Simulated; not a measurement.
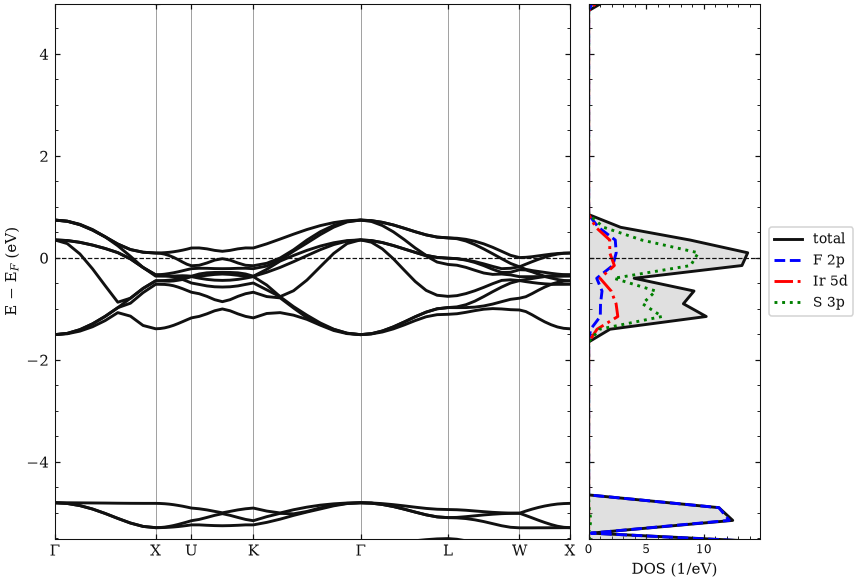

Band structure and density of states. Energies are counted from the Fermi level. The path runs straight from each named point to the next. The partial curves are projected on Löwdin-orthogonalised atomic shells.

Calculation on NaIrS$_{2}$F$_{6}$, space group Fm-3m, 10 atoms in the cell.

Method: DFT with r2SCAN, PAW plane waves, no spin polarisation, 8×8×8 k mesh, 500 eV cutoff, Gaussian smearing of 0.071 eV.

Question: Metal, semiconductor or insulator?

Answer: A metal: bands cross the Fermi level along this path.

Question: What carries the states at the Fermi level?

Answer: By projected weight, the states within 0.3 eV of the Fermi level are S 3p (70 %), F 2p (15 %) and Ir 5d (15 %).

Question: What is the density of states at the Fermi level?

Answer: The density of states at the Fermi level is about 14 per eV and cell (mean within 0.25 eV), or 1.4 per atom.

Question: Which levels at K lie nearest to the Fermi level?

Answer: At K the nearest levels lie 0.15 eV below and 0.19 eV above the Fermi level.

The structure was built from a prototype or by substitution, so it need not be a known phase. The atoms aren't at rest in this cell (largest force 5.1 eV/Å), so the relaxed material can differ. The cell is at 36 GPa in this functional. Spin-orbit coupling is left out, which matters for Ir. The run has no spin polarisation, and a density of states this high at the Fermi level may favour a magnetic state.

The run behind this (10 atoms in its input) took 2 min on one thread (processor not recorded). The program was a development build.
